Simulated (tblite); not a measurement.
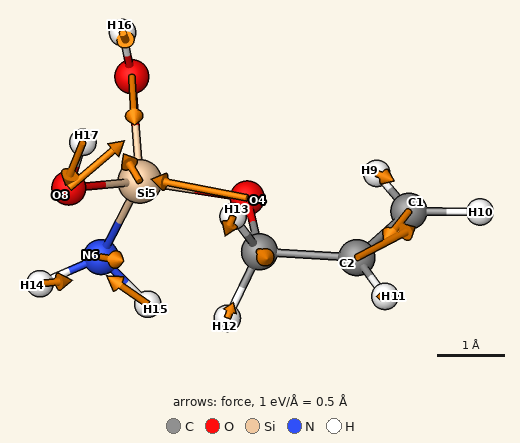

Starting geometry of C$_{3}$H$_{9}$NO$_{3}$Si with the computed forces as orange arrows. The picture is a ball-and-stick view, seen from a free direction.

These are results of GFN2-xTB geometry optimisation, gas phase (tblite), not measurements. 

**Is this structure relaxed? If not, where do the atoms go?**

It isn't relaxed: the largest force vector, on an O atom, is 3.22 eV/Å. The final displacements have little in common with the starting forces (cosine between the two patterns 0.27). After 113 geometry steps the energy has fallen by 24.2 kcal/mol. An H atom moves most after the best rigid fit: 1.22 Å. Largest moves by element: H 1.22 Å, N 0.60 Å, O 0.56 Å, Si 0.37 Å, C 0.24 Å. Some distances before and after: O–Si 1.719 → 1.625 Å, O–Si 1.698 → 1.624 Å, H–O 1.002 → 0.953 Å, N–Si 1.769 → 1.724 Å. Among the angles between lasting bonds that change: N–Si–O 106.5° → 118.0°, C–O–Si 115.6° → 125.9°, C–C–C 115.7° → 124.9°. Among other motions, groups turn about O–Si by about 120°, O–Si by about 50°, O–Si by about 35°.

The GFN2-xTB geometry optimisation behind this (17 atoms in its input) took 0.65 s of wall time on one thread of Arm Neoverse V2, with a peak memory of 0.24 GiB. The host was shared with other jobs.
